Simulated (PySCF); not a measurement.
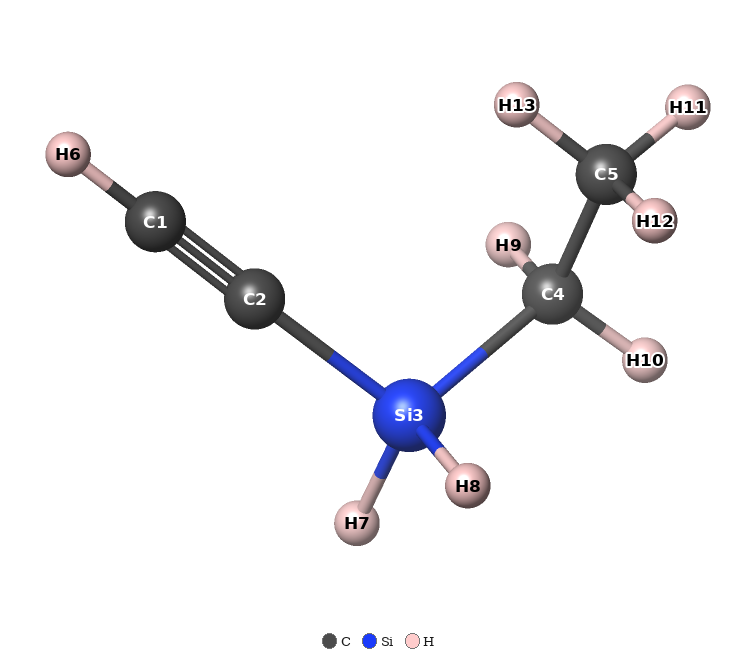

The geometry was computed by an optimisation with GFN2-xTB. No frequency run is at hand to confirm it as a minimum. Level of theory: delta-SCF UKS SCAN, pcX-2 on the ionised atom, pcseg-1 elsewhere, spin-free X2C (PySCF 2.14.0).

Give the core-electron binding energies (to vacuum; p and d levels without spin–orbit splitting) of C1 1s, C2 1s, Si3 1s, Si3 2p, C4 1s, C5 1s.

```tsv
atom	level	binding energy (eV)
C1	1s	290.3
C2	1s	290.1
Si3	1s	1846.6
Si3	2p	107.0
C4	1s	290.1
C5	1s	290.5
```

The geometry is semi-empirical. Around Si such bond lengths and angles can be off by a tenth of an ångström or more and by several degrees, and values that hang on the shape move with them.

Run time: a run of the PySCF calculation behind this (13 atoms in its input) took 42 s (wall time) on one thread of Arm Neoverse V2, with a peak memory of 0.59 GiB. The host was shared, so the time is rough.
